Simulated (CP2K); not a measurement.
# Acetylpyrazine: bond lengths and angles

Acetylpyrazine (C₆H₆N₂O), its geometry optimised with PBE in CP2K. Hydrogen atoms carry no label.

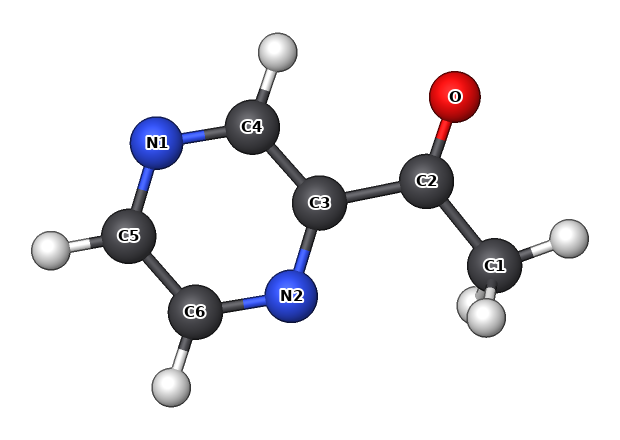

All atoms other than hydrogen lie in one plane, to within 0.02 Å. Among the bonds without hydrogen the shortest is a C–O bond with 1.230 Å, the longest a C–C bond with 1.508 Å.

| bond | length (Å) |
| --- | --- |
| C1–C2 | 1.506 |
| C2–O | 1.230 |
| C2–C3 | 1.508 |
| C3–C4 | 1.405 |
| C3–N2 | 1.346 |
| C4–N1 | 1.341 |
| N1–C5 | 1.344 |
| C5–C6 | 1.400 |
| C6–N2 | 1.341 |

| angle | degrees |
| --- | --- |
| C1–C2–O | 122.6 |
| C1–C2–C3 | 117.7 |
| O–C2–C3 | 119.7 |
| C2–C3–C4 | 120.3 |
| C2–C3–N2 | 118.1 |
| C4–C3–N2 | 121.6 |
| C3–C4–N1 | 122.2 |
| C4–N1–C5 | 115.8 |
| N1–C5–C6 | 122.2 |
| C5–C6–N2 | 122.0 |
| C3–N2–C6 | 116.2 |

Cost of the run (CP2K, relaxation, PBE, C6H6N2O, 15 atoms, basis TZV2P-MOLOPT): 10 min of wall time on 2 threads of Intel Xeon 6975P-C (Granite Rapids), shared host.
